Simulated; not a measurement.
# What other settings do to the phonons of (AlAs)2(GaP)1 [001] superlattice, started as zinc blende

Which inputs matter for the phonons of (AlAs)2(GaP)1 [001] superlattice, started as zinc blende, and which break the run?

Program: an electronic-structure code. Level of theory: DFT PBE, scalar-relativistic, plane waves, PAW. Results are calculated unless marked as measured.

The structure was built from a prototype and need not be the compound's stable phase.

## (1) The structure

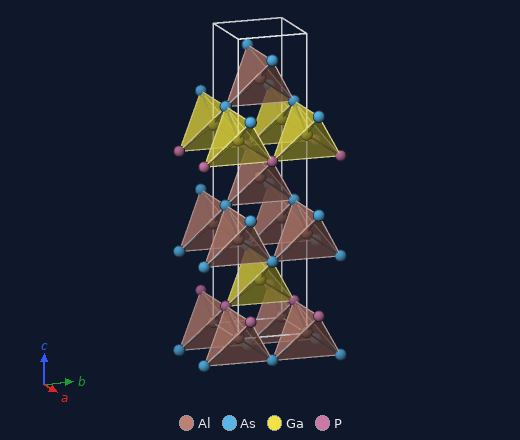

The starting structure, seen slightly off an axis (aluminium pink, arsenic blue, gallium yellow, phosphorus pink). This picture shows the conventional cell, with its axes. Some periodic images of atoms are drawn too.

## (2) Zone-centre response

The cell comes from relaxations at this level that are not shown. The zone centre is the only wavevector solved here; it holds the modes that light can see, as far as symmetry allows. The response to a homogeneous field gives the Born charges and the dielectric tensor, and its change with displacement the Raman tensors.

input.yaml

```yaml
crystal:
  lattice:
    - [2.8288918193, 2.8288918193, 0.0]
    - [-2.8280233822, 2.8280233822, 0.0]
    - [2.8284576007, 0.0004342185, 8.4837094922]
  atoms:
    - { symbol: Al, position: [0.0039751517, -0.0039751517, -0.0079503033] }
    - { symbol: Al, position: [0.333494936, 0.666505064, 0.333010128] }
    - { symbol: As, position: [0.4187479385, 0.0812520615, 0.162504123] }
    - { symbol: As, position: [0.7484708738, 0.7515291262, 0.5030582525] }
    - { symbol: Ga, position: [0.6626140482, 0.3373859518, 0.6747719035] }
    - { symbol: P, position: [0.0826970518, 0.4173029482, 0.8346058965] }
kpoints:
  mp_grid: { grid: [8, 8, 8] }
hamiltonian:
  xc: pbe
scf:
  occupations: { method: fixed }
output:
  eigenvalues: true
phonons:
  method: dfpt
  dielectric: true
  rigid_motions: translations
  raman: true
```

Command:

```console
> dft run input.yaml --threads 8 --pin off --max-ram 14336MiB --backend cpu --events-out ev --progress --plain --runs-dir out
```

Numbers of over 12 decimals in the logs are rounded to 6 here.

Log:

```text
Warning: crystal.symmetry: narrowed to the stabiliser of the run's FFT grids — unitary ops 4 → 1. A phonons.method: dfpt run fills in the rows of the dynamical matrix that it does not solve by its symmetry operations, which is exact only for operations that map its FFT grids onto themselves: filled in by any other, the frequencies could depend on the order in which like atoms are typed, or, by more than the grids' own error, on where the crystal sits among the grids' points. Excluded: 3 operations. The run can therefore solve more perturbations, solve them on more k-points, or both, and cost more. [rest of the remark cut]
Engine: dft, aarch64-unknown-linux-gnu
Pseudopotentials: kind: paw
Pseudopotential: Al, paw, valence charge 3, recommended cutoff 420 eV (normal), Al.paw
Pseudopotential: As, paw, valence charge 15, recommended cutoff 420 eV (normal), As.paw
Pseudopotential: Ga, paw, valence charge 13, recommended cutoff 420 eV (normal), Ga.paw
Pseudopotential: P, paw, valence charge 5, recommended cutoff 420 eV (normal), P.paw
Functional definition: PBE
  parameter kappa = 0.804
  parameter beta = 0.066725
  exchange = pbe_x(kappa = kappa, mu = beta*pi^2/3)
  correlation = pbe_c(beta = beta)
Crystal: 6 atoms, lattice volume = 135.742 Å³
Basis set: ecut = 420 eV, 2625 PW (Γ), exchange–correlation on 54×54×120 points (8 copies of the dense FFT grid, shifted against one another)
Bands: 33, of which v1, the nominal top of the filled ones, is band 27 counted from 1 (26 counted from 0)
Symmetry: 4 space group operations
k-points: 260 of 512 (irreducible under 1 space group operation, time reversal used)
Non-local potential: Al, projectors of the file, l = 0: 2, l = 1: 2, l = 2: 1
Non-local potential: As, projectors of the file, l = 0: 2, l = 1: 2, l = 2: 3, l = 3: 1
Non-local potential: Ga, projectors of the file, l = 0: 2, l = 1: 2, l = 2: 3, l = 3: 1
Non-local potential: P, projectors of the file, l = 0: 2, l = 1: 2, l = 2: 2
PAW form: soft (Blöchl's): semilocal exchange-correlation on the pseudo side does not see the compensation charge
PAW one-centre angular grid: Al, 110 points (default); XC on 64 Gauss nodes
PAW one-centre angular grid: As, 590 points (default); XC on 64 Gauss nodes
PAW one-centre angular grid: Ga, 590 points (default); XC on 64 Gauss nodes
PAW one-centre angular grid: P, 110 points (default); XC on 64 Gauss nodes
Initial density: superposition of atomic densities (neutral atoms: chi_scale 0, normalization atom), corrected by the library's trained network
Initial wavefunctions: pseudopotential atomic-orbital guess
Functional: x = pbe(κ = 0.804, μ = 0.219515), c = pbe(β = 0.066725)
SCF iter   1: F=—  HF=-15328.804868 eV  |F-HF|=—  |Δ(HF+E_count)|=         —  Δρ=1.61e-3  dr2=6.60e-3  ethr=1.77e-3  ⟨swp⟩=5.5  Hψ=32288  notcnv=0  defer=927
preconditioner: auto → Resta (q_TF=auto, 2.340 Å⁻¹)  ε∞=3.8  [insulator: Δε(μ)=1.410 eV  Ē_g=11.195 eV  n_scr=26 (ndim 8)  ℏωp=18.6 eV  f_vac=0.011  ε∞_Penn≈3.8]
SCF iter   2: F=—  HF=-15328.800506 eV  |F-HF|=—  |Δ(HF+E_count)|=   4.36e-3  Δρ=8.55e-4  dr2=1.63e-3  ethr=1.22e-5  ⟨swp⟩=3.0  Hψ=17039  notcnv=0  defer=1040
SCF iter   3: F=—  HF=-15328.800518 eV  |F-HF|=—  |Δ(HF+E_count)|=   1.17e-5  Δρ=4.58e-4  dr2=2.76e-4  ethr=3.02e-6  ⟨swp⟩=2.0  Hψ=13087  notcnv=0  defer=1039
SCF iter   4: F=—  HF=-15328.800375 eV  |F-HF|=—  |Δ(HF+E_count)|=   1.43e-4  Δρ=1.52e-4  dr2=4.94e-5  ethr=5.10e-7  ⟨swp⟩=2.0  Hψ=12779  notcnv=0  defer=1031
SCF iter   5: F=—  HF=-15328.800411 eV  |F-HF|=—  |Δ(HF+E_count)|=   3.64e-5  Δρ=4.66e-5  dr2=4.65e-6  ethr=9.15e-8  ⟨swp⟩=3.0  Hψ=15212  notcnv=0  defer=954
SCF iter   6: F=—  HF=-15328.800415 eV  |F-HF|=—  |Δ(HF+E_count)|=   4.06e-6  Δρ=1.87e-5  dr2=9.77e-7  ethr=8.62e-9  ⟨swp⟩=2.0  Hψ=15213  notcnv=0  defer=946
SCF iter   7: F=—  HF=-15328.800415 eV  |F-HF|=—  |Δ(HF+E_count)|=   1.23e-7  Δρ=6.42e-6  dr2=4.46e-8  ethr=1.81e-9  ⟨swp⟩=2.0  Hψ=15165  notcnv=0  defer=946
SCF iter   8: F=—  HF=-15328.800415 eV  |F-HF|=—  |Δ(HF+E_count)|=   1.29e-7  Δρ=1.21e-6  dr2=2.39e-9  ethr=8.25e-11  ⟨swp⟩=3.0  Hψ=16496  notcnv=0  defer=947
SCF iter   9: F=—  HF=-15328.800415 eV  |F-HF|=—  |Δ(HF+E_count)|=   3.02e-9  Δρ=3.19e-7  dr2=2.39e-10  ethr=4.42e-12  ⟨swp⟩=2.5  Hψ=15363  notcnv=0  defer=945
SCF iter  10: F=-15328.800415 eV  HF=-15328.800415 eV  |F-HF|=1.64e-11  |Δ(HF+E_count)|=  3.33e-10  Δρ=1.39e-7  dr2=4.36e-11  ethr=1.00e-12  ⟨swp⟩=15.7  Hψ=59907  notcnv=0
SCF 1 converged in 10 iterations: F = -15328.800415 eV  dr2 = 4.36e-11
  greatest PAW one-centre occupation: 0.999 electrons in one spin orbital (limit 2), on the As atom at site 3 (counted from 0), in its partial waves of l = 2
NSCF: frozen V_eff on 4 k-points
DFPT response loops at Γ: preconditioner auto → Resta (q_TF=auto, 2.340 Å⁻¹)  ε∞=6.5 (no band partly filled); β = 1.00, the filter's whole step (`scf.mixing.beta` (0.50) is not read by the response loops at its default; to damp them type it under 1.00, their step now; it binds the ground state too); Broyden in place of MSR1
── the response to a field inside a basis, on 10×10×8 k-points: an SCF that follows is theirs, and a resumed run solves both again ──
Bands: 28, of which v1, the nominal top of the filled ones, is band 27 counted from 1 (26 counted from 0)
k-points: 400
Initial density: handed on by an earlier stage of this run
Initial wavefunctions: pseudopotential atomic-orbital guess (no wavefunctions were taken with the density)
Eigensolver: Dense (400 Hₖ)
SCF iter   1: F=—  HF=-15328.755635 eV  |F-HF|=—  |Δ(HF+E_count)|=         —  Δρ=2.04e-4  dr2=2.88e-5  ethr=1.00e-1
preconditioner: auto → Resta (q_TF=auto, 2.340 Å⁻¹)  ε∞=4.5  [insulator: Δε(μ)=1.488 eV  Ē_g=9.932 eV  n_scr=26 (ndim 8)  ℏωp=18.6 eV  f_vac=0.008  ε∞_Penn≈4.5]
SCF iter   2: F=—  HF=-15328.755650 eV  |F-HF|=—  |Δ(HF+E_count)|=   1.49e-5  Δρ=1.27e-4  dr2=1.15e-5  ethr=5.33e-8
SCF iter   3: F=—  HF=-15328.755658 eV  |F-HF|=—  |Δ(HF+E_count)|=   7.95e-6  Δρ=2.17e-5  dr2=6.60e-7  ethr=2.13e-8
SCF iter   4: F=—  HF=-15328.755658 eV  |F-HF|=—  |Δ(HF+E_count)|=   3.79e-7  Δρ=8.20e-6  dr2=1.18e-7  ethr=1.22e-9
SCF iter   5: F=—  HF=-15328.755658 eV  |F-HF|=—  |Δ(HF+E_count)|=   1.48e-7  Δρ=5.09e-6  dr2=3.65e-8  ethr=2.18e-10
SCF iter   6: F=—  HF=-15328.755658 eV  |F-HF|=—  |Δ(HF+E_count)|=   9.15e-9  Δρ=1.04e-6  dr2=2.43e-9  ethr=6.76e-11
SCF iter   7: F=—  HF=-15328.755658 eV  |F-HF|=—  |Δ(HF+E_count)|=   3.58e-9  Δρ=3.70e-7  dr2=2.27e-10  ethr=4.50e-12
SCF iter   8: F=-15328.755658 eV  HF=-15328.755658 eV  |F-HF|=1.82e-12  |Δ(HF+E_count)|=  3.27e-10  Δρ=6.69e-8  dr2=8.87e-12  ethr=1.00e-12
SCF 1 converged in 8 iterations: F = -15328.755658 eV  dr2 = 8.87e-12
DFPT response loops at Γ: preconditioner auto → Resta (q_TF=auto, 2.340 Å⁻¹)  ε∞=6.3 (no band partly filled); β = 1.00, the filter's whole step (`scf.mixing.beta` (0.50) is not read by the response loops at its default; to damp them type it under 1.00, their step now; it binds the ground state too); Broyden in place of MSR1
DFPT response loops at Γ: mixed as the last ones told, above
WARN: field response: ε∞ stands inside a basis, on 10×10×8 points; the force constants stand on the 8×8×8 k-mesh, whose period is 9.53 times the interband length at k = (0.0000, 0.0000, 0.0000), direct gap 1.418 eV, under 14: take them and everything formed from them as unconverged, and compare with a denser kpoints.mp_grid
SCF converged after 10 iterations
Free energy (F): -15328.800415 eV
Harris-Foulkes:  -15328.800415 eV  (|F-HF|=1.64e-11)
Internal energy: -15328.800415 eV  (E = F + TS)
E sigma→0 (E₀):  -15328.800415 eV
Fermi energy:    6.225942 eV
--- Per-component energies (eV) ---
  E_band       = -611.079569
  E_kinetic    = 436.919445
  E_local      = -6952.643695  (includes V_loc(G=0)·N_el)
  E_nonlocal   = -861.211581
  E_hartree    = 3532.112173
  E_xc         = -367.552035
  E_vxc        = -333.991631  (∫ρ·V_xc dr)
  E_paw        = -7164.728269  (= ΣΔE_a)
  E_vpaw       = 35.623531  (= ΣTr[D̂ρ^β])
  E_aug_tail   = -0.000108  (compensation charges beyond the density's cutoff)
  E_ewald      = -3951.696347
  E_smearing   = -0.000000  (= −TS)
  E_closure    = 0.000000  (closes the sum)
  Σ components = -15328.800415   (vs F -15328.800415, Δ=0.00e0)
--- Band table (eV; the first three rows and the last of 260) ---
  k-point 0: bands = [... 23 lower, 4.5776, 6.1736, 6.2136, 6.2259, 7.6438, 8.1305, 8.3360, 9.0942, ... 2 higher]
  k-point 1: bands = [... 23 lower, 4.6620, 5.9068, 6.1455, 6.1597, 7.7995, 8.0773, 8.5103, 8.9134, ... 2 higher]
  k-point 2: bands = [... 23 lower, 4.8569, 5.3623, 5.9619, 5.9823, 7.8292, 8.1671, 8.8127, 8.9570, ... 2 higher]
  k-point 259: bands = [... 23 lower, 3.4293, 3.4743, 3.9739, 3.9823, 7.7469, 8.2680, 9.3534, 9.6019, ... 2 higher]
--- Phonons (Γ-DFPT): 18 representative perturbations + reference, on 260 of 512 k-points (Σ response iterations 64) ---
  ASR residual: 1.353e-4 → 0.000e0 eV/Å²; symmetrization residual: 3.139e-6 eV/Å²
  The last average, over the group as it would stand without the narrowing to the FFT grids, took up to 1.792e-5 eV/Å² of the zone centre's force constants
  ASR residual per site (eV/Å²): 1.35e-4 7.44e-5 1.66e-5 2.45e-5 5.27e-5 2.13e-5
  Γ frequencies (cm⁻¹): 0.00 0.00 0.00 83.13 91.01 94.16 116.90 170.72 212.52 241.70 298.41 308.53 332.89 333.31 351.62 366.71 403.16 406.44
  ε∞ (high-frequency dielectric tensor):
       10.092312    -0.077832    -0.000000
       -0.077832    10.092312    -0.000000
       -0.000000    -0.000000    10.050847
  ε⁰ (static dielectric tensor: ions relaxed, cell fixed):
       12.281485    -0.064341    -0.000000
       -0.064341    12.281485    -0.000000
       -0.000000    -0.000000    12.258486
  ε⁰ − ε∞ (ionic part):
        2.189173     0.013491    -0.000000
        0.013491     2.189173    -0.000000
       -0.000000    -0.000000     2.207639
  softest optical mode at Γ: 83.13 cm⁻¹; the repairs (sum rule, projections) moved no ω² at Γ by more than (2.43 cm⁻¹)²
  Born effective charges Z* (e; rows j = field, columns β = displacement):
    site 0:
         2.17154   -0.02565   -0.00000
        -0.02565    2.17154   -0.00000
        -0.00000   -0.00000    2.29064
    site 1:
         2.02747    0.04385   -0.00000
         0.04385    2.02747   -0.00000
        -0.00000   -0.00000    2.19296
    site 2:
        -2.11337   -0.01845    0.00000
        -0.01845   -2.11337    0.00000
         0.00000    0.00000   -2.31668
    site 3:
        -2.02429    0.04066    0.00000
         0.04066   -2.02429    0.00000
         0.00000    0.00000   -2.07351
    site 4:
         2.34314   -0.02273    0.00000
        -0.02273    2.34314    0.00000
         0.00000    0.00000    2.15361
    site 5:
        -2.40449   -0.01768   -0.00000
        -0.01768   -2.40449   -0.00000
        -0.00000   -0.00000   -2.24702
  Z* charge neutrality: 9.382e-3 e pre-enforcement
  solved inside a basis spanned on kpoints, on 10×10×8 k-points transformed towards the longest dipole: ε∞ is read to err by 5.0e-2, Z* by 2.2e-2 e (field_mesh: kpoints solves on kpoints); Z* is corrected for what the basis lacks
  Raman tensors (in the event stream and the table raman_tensors.tsv): an entry may err by 4.9e-1 Å², one of the second-order susceptibility by 4.1e0 pm/V (basis, points and sum rule); their sum over the sites missed zero by 9.017e-4 Å² ahead of its enforcement
  optical modes at Γ without the LO–TO term, one row a degenerate level:
      ω (cm⁻¹)  modes    IR ((D/Å)²/amu)  static Raman (Å⁴/amu)  depolarisation
         83.13      1             0.0398                 0.1759           0.750
         91.01      1             0.0000                 7.1940           0.750
         94.16      1             0.0459                 0.0017           0.750
        116.90      1             0.0001                13.3526           0.750
        170.72      1             0.1834                23.6724           0.086
        212.52      1             0.5591               116.8745           0.181
        241.70      1             2.0018               109.3875           0.750
        298.41      1             1.5366                55.6936           0.389
        308.53      1             1.1313                40.1512           0.750
        332.89      1             0.2656                63.6991           0.750
        333.31      1             3.8634               185.7220           0.750
        351.62      1            14.9257               353.9131           0.750
        366.71      1            11.7479               200.1037           0.637
        403.16      1            10.3471                41.3369           0.750
        406.44      1             2.8436               249.1796           0.042
  optical modes at Γ + LO–TO along q̂ = [1.0000, 0.0000, 0.0000]:
      ω (cm⁻¹)  modes    IR ((D/Å)²/amu)  static Raman (Å⁴/amu)  depolarisation
         83.28      1             0.0335                 0.0965           0.750
         91.01      1             0.0000                 7.1773           0.750
         94.32      1             0.0380                 0.0807           0.750
        116.90      1             0.0001                13.3078           0.750
        170.72      1             0.1834                23.6724           0.086
        212.52      1             0.5591               116.8745           0.181
        244.09      1             1.6581               131.3652           0.750
        298.41      1             1.5366                55.6936           0.389
        309.36      1             0.6559                35.3192           0.750
        332.91      1             0.4093                67.7504           0.750
        335.54      1             3.6618               201.9972           0.750
        366.31      1            13.7847               604.9800           0.750
        366.71      1            11.7479               200.1037           0.637
        406.44      1             2.8436               249.1796           0.042
        417.31      1            12.3794               383.3694           0.750
  optical modes at Γ + LO–TO along q̂ = [0.0000, 1.0000, 0.0000]:
      ω (cm⁻¹)  modes    IR ((D/Å)²/amu)  static Raman (Å⁴/amu)  depolarisation
         83.28      1             0.0335                 0.0965           0.750
         91.01      1             0.0000                 7.1773           0.750
         94.32      1             0.0380                 0.0807           0.750
        116.90      1             0.0001                13.3078           0.750
        170.72      1             0.1834                23.6724           0.086
        212.52      1             0.5591               116.8745           0.181
        244.09      1             1.6581               131.3652           0.750
        298.41      1             1.5366                55.6936           0.389
        309.36      1             0.6559                35.3192           0.750
        332.91      1             0.4093                67.7504           0.750
        335.54      1             3.6618               201.9972           0.750
        366.31      1            13.7847               604.9800           0.750
        366.71      1            11.7479               200.1037           0.637
        406.44      1             2.8436               249.1796           0.042
        417.31      1            12.3794               383.3694           0.750
  optical modes at Γ + LO–TO along q̂ = [0.0000, 0.0000, 1.0000]:
      ω (cm⁻¹)  modes    IR ((D/Å)²/amu)  static Raman (Å⁴/amu)  depolarisation
         83.13      1             0.0398                 0.1759           0.750
         91.01      1             0.0000                 7.1940           0.750
         94.16      1             0.0459                 0.0017           0.750
        116.90      1             0.0001                13.3526           0.750
        171.37      1             0.1079                24.9586           0.139
        214.11      1             0.3388               137.3213           0.226
        241.70      1             2.0018               109.3875           0.750
        301.17      1             0.7166                81.5207           0.391
        308.53      1             1.1313                40.1512           0.750
        332.89      1             0.2656                63.6991           0.750
        333.31      1             3.8634               185.7220           0.750
        351.62      1            14.9257               353.9131           0.750
        386.52      1             6.3295               377.1555           0.728
        403.16      1            10.3471                41.3369           0.750
        417.25      1             9.3778               630.7961           0.361
```

Run time: 35 min. Hardware: 8 threads of Arm Neoverse V1, shared host; peak memory 7 GiB; 4.3 h of CPU time.

In the SCF lines HF is the Harris–Foulkes energy and dr2 the Hartree energy of the density residual, in eV; the loop may stop once dr2 is under the threshold and the program's other checks hold. Hψ counts applications of the Hamiltonian.

This step gave:

```yaml
gap_on_the_k_mesh: 1.418 eV
volume_per_atom: 22.62 Å³
sum_rule_residual_before_enforcement: 1.35e-4 eV/Å²
miss_of_the_charge_sum_rule: 0.009382 e
estimated_error_of_the_dielectric_tensor: 0.05019
estimated_error_of_the_born_charges: 0.02152 e
point_group: mm2
highest_optical_mode_at_the_zone_centre_no_lo_to_term: 406.4 cm⁻¹
lowest_optical_zone_centre_mode: 83.13 cm⁻¹
mean_high_frequency_dielectric_constant: 10.08
largest_born_charge_third_of_the_trace: -2.352 e
mean_static_dielectric_constant: 12.27
top_of_the_zone_centre_spectrum_with_the_field: 417.3 cm⁻¹
```

(Continued in part 2 of 2.)

[Logs are printed without paths, hosts, clocks, repeated set-up lines and the standing remarks that a program may print on its own settings, such as how far it seeks lower states.]

[Hosts, paths, dates, database ids (printed as entryN), source tags and the programs' standing remarks are cut or masked in the printed files.]
